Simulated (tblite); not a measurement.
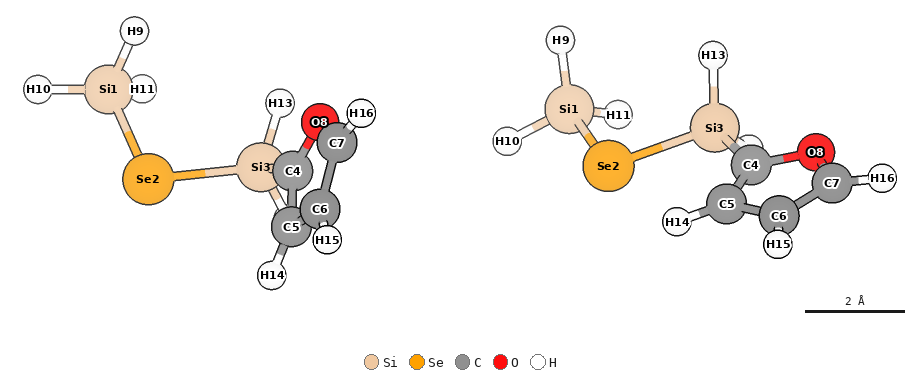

Two geometries of C4H8OSeSi2, drawn at one scale. One is the start of a relaxation, the other its converged end. Style: ball-and-stick. Shown from a free direction.

Theory: GFN2-xTB geometry optimisation, gas phase (tblite 0.8.0). 

Q: Which geometry has the lower energy?

A: The right one is the relaxed one. Over 188 geometry steps the energy falls by 8.05 kcal/mol. The atom that moves furthest after the best rigid fit is an H atom (1.94 Å). Largest moves by element: H 1.94 Å, C 1.12 Å, O 0.97 Å, Si 0.89 Å, Se 0.39 Å. Near-neighbour distances that change, for instance: C–O 1.294 → 1.356 Å, C–C 1.400 → 1.362 Å, C–O 1.316 → 1.339 Å, C–C 1.392 → 1.411 Å. Bond angles that change, for instance: Si–C–C 123.8° → 133.6°, O–C–H 126.0° → 117.3°, Se–Si–H 112.7° → 104.6°. Among other motions, torsion angles change about C–Si by about 70°, Se–Si by about 50°.

Cost: the GFN2-xTB geometry optimisation behind this (16 atoms in its input) needed 3 s of wall time on one thread of Arm Neoverse N1, with a peak memory of 0.18 GiB. The host was shared with other jobs, which can slow a run.
